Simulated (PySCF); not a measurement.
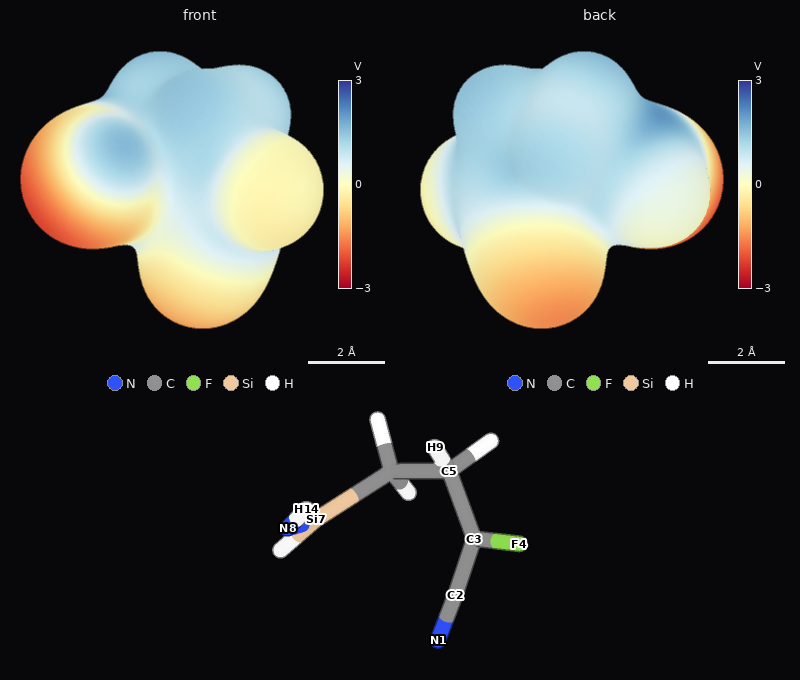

*C₄H₆FN₂Si (doublet). The electrostatic potential painted on the density surface at 0.002 e/bohr³, seen from the front and from behind; the colour scale runs from red (negative) to blue (positive). The bare structure is drawn below in the same view.*

Geometry: GFN2-xTB.

Computed with UKS B3LYP, pcH-1 on C F H N Si, non-relativistic, mean-field spin-orbit, GIAO (PySCF).

The calculation's input:

```
{"job": {"kind": "epr", "basis": "pcH-1"}, "charge": 0, "multiplicity": 2}
N      1.755313    -1.012586    -1.952528
C      1.569092    -0.925014    -0.810203
C      1.312259    -0.754724     0.522130
F      1.826819    -1.632391     1.402253
C      0.527789     0.366216     1.086396
C     -0.171938     1.188341     0.008196
Si    -1.424217     0.140670    -0.998647
N     -2.372418    -1.087748    -0.575340
H     -0.198201    -0.044782     1.799188
H      1.204346     1.002635     1.677443
H      0.584217     1.625953    -0.649936
H     -0.682460     2.023748     0.494861
H     -1.493520     0.635206    -2.356658
H     -2.437761    -1.525995     0.330679
```

Launched as:

```sh
OMP_NUM_THREADS=1 python probes_run.py task.json out
```

**Describe the electrostatic potential map.**

The most negative region (about −2.1 V) lies over N8, the most positive (about +1.9 V) over Si7. N8 is a likely acceptor of a hydrogen bond.

Timing: the PySCF run behind this (14 atoms in its input) took 86 s (wall time) on one thread of Arm Neoverse V1, with a peak memory of 1 GiB. The host was shared with other jobs.
